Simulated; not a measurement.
The neptunium ion Np²⁺ in the configuration [Rn] 5f5 (high spin). The calculation used the in-house radial solver at this level: scalar-relativistic Kohn-Sham, PBEsol, spin-polarised, spherical densities, finite nucleus.

```
Z 93
configuration [Rn] 5f5
relativity scalar-relativistic
functional pbe_sol,pbe_sol
spin polarised
nucleus finite rms 5.7436 fm
c 137.035999084
```

Wanted: the electron density ρ(r) on a logarithmic scale.

The density falls from 2.8×10⁶ electrons/bohr³ at the inner end (r = 0.00054 bohr) to 0.001 at r = 3.77 bohr, a common measure of the size of an atom or ion. The steps in the slope mark the shells; the radial density has its minima at 0.017, 0.074 and 0.21 bohr.

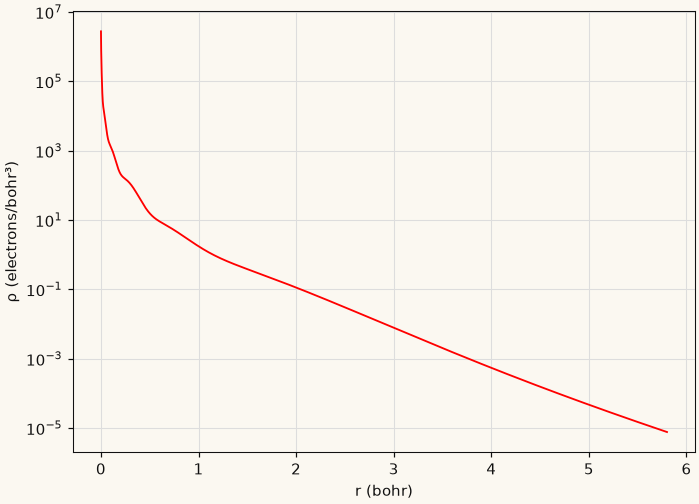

The run behind this took 0.34 s on one thread (processor not recorded).
